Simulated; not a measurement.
Cs2KVN6 (Fm-3m, No. 225): the geometry relaxed with the program, DFT, PAW plane waves, r2scan; the starting structure was generated, so it need not be a known form of this composition.

Space group Fm-3m (No. 225). a = 9.290 Å, b = 9.290 Å, c = 9.290 Å, α = 90.00°, β = 90.00°, γ = 90.00°
```csv
atom,site,symmetry,x,y,z
N,24e,4m.m,0.1987,0.0000,0.0000
K,4b,m-3m,0.5000,0.0000,0.0000
V,4a,m-3m,0.0000,0.0000,0.0000
Cs,8c,-43m,0.2500,0.7500,0.7500
```

Q: What will a dark-field STEM-like image along [111] show? Simulation: incoherent imaging, intensity Z^1.8 per atom, probe width 0.74 Å, thin sample. The display is stretched by a gamma of 0.65; percentages refer to the linear signal. A slight drift was added.

A: The columns repeat on a hexagonal net with a repeat of 3.79 Å (plane group p6mm). The brightest columns hold 2 Cs + 1 V + 1 K per repeat. The N columns make no clear peak of their own: they are too faint or too near a brighter column. The shortest distance between visible columns is 3.79 Å in projection (between 2 Cs + V + K columns). Along the beam the structure repeats every 16.09 Å (by the cell; the image doesn't show it).

```tsv
column	atoms along the beam per repeat	peak brightness
2 Cs + V + K	2 Cs, 1 V, 1 K	100 %
N	1 N	<5 %
```

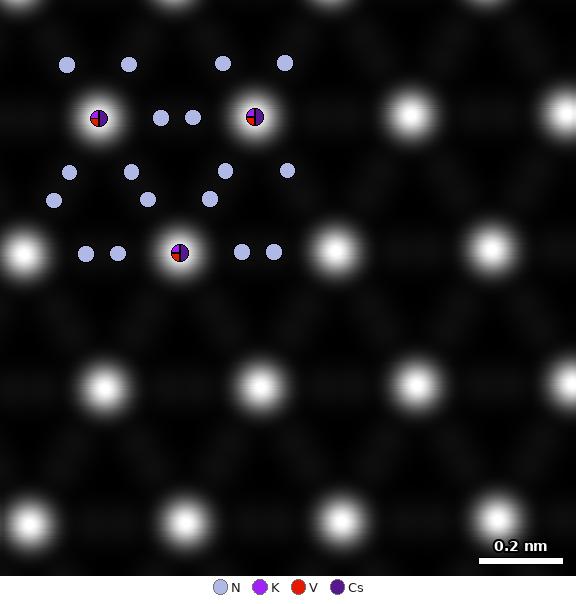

The simulated image, with the columns of the model marked in one corner.

Cost: the run behind this (10 atoms in its input) took 2.5 min of wall time on 2 threads of Arm Neoverse V1. The command was `dft run input.yaml --threads 2 --pin off --max-ram 3584MiB --backend cpu --events-out ev --progress --plain --runs-dir out`. The host was shared with other jobs. The program was a development build.
